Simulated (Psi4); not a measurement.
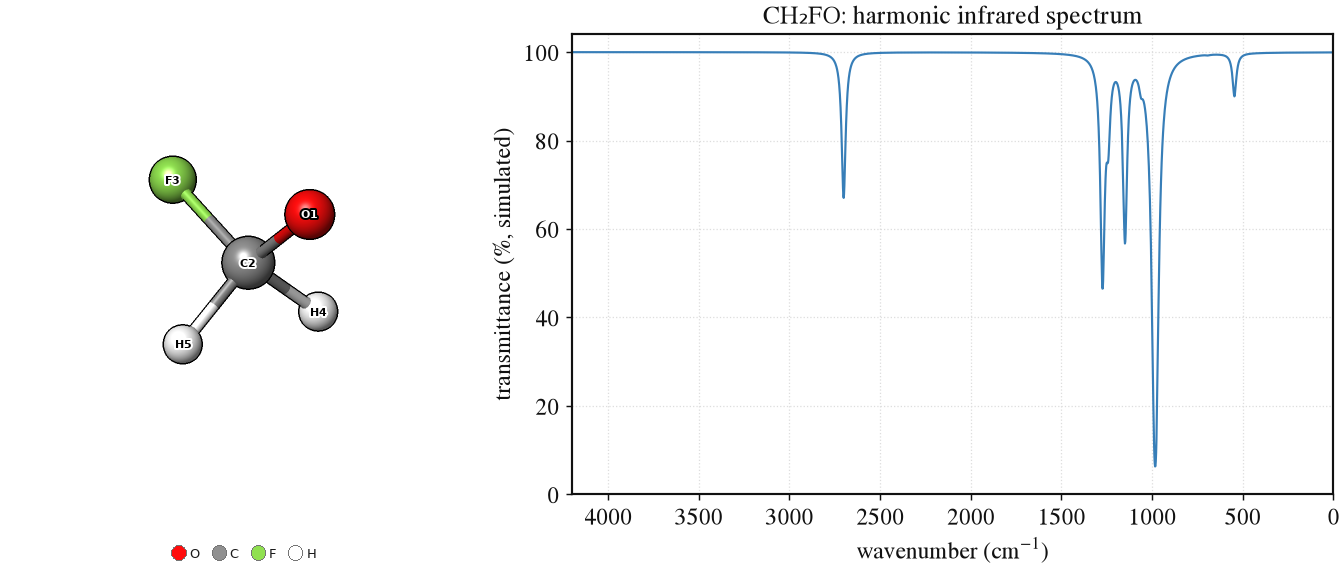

Infrared spectrum of CH₂FO, SMILES [O]CF, doublet. Unscaled harmonic wavenumbers and double-harmonic intensities, BP86/def2-SVP (dispersion D3(BJ)), Psi4, at a geometry relaxed at this level, isolated molecule. Lorentzian lines of 24 cm⁻¹ full width. Close modes add up in the curve.

> Which lines are the most intense?

982.9 cm⁻¹ (174.5 km/mol), 1273.2 cm⁻¹ (46.5 km/mol) and 1149.3 cm⁻¹ (34.2 km/mol).

> List the modes.

```csv
cm⁻¹,km/mol
546.0,6.5
690.5,0.1
982.9,174.5
1061.3,2.1
1149.3,34.2
1241.9,10.9
1273.2,46.5
2699.1,2.4
2701.1,22.8
```

Caveats: double-zeta basis.

Run time: the Psi4 run behind this (5 atoms in its input) took 86 s of wall time on one thread of AMD EPYC 9R45 (Zen 5). Command: `psi4 -i job.in -o job.out -n 1`. The host was shared, so the time is rough.
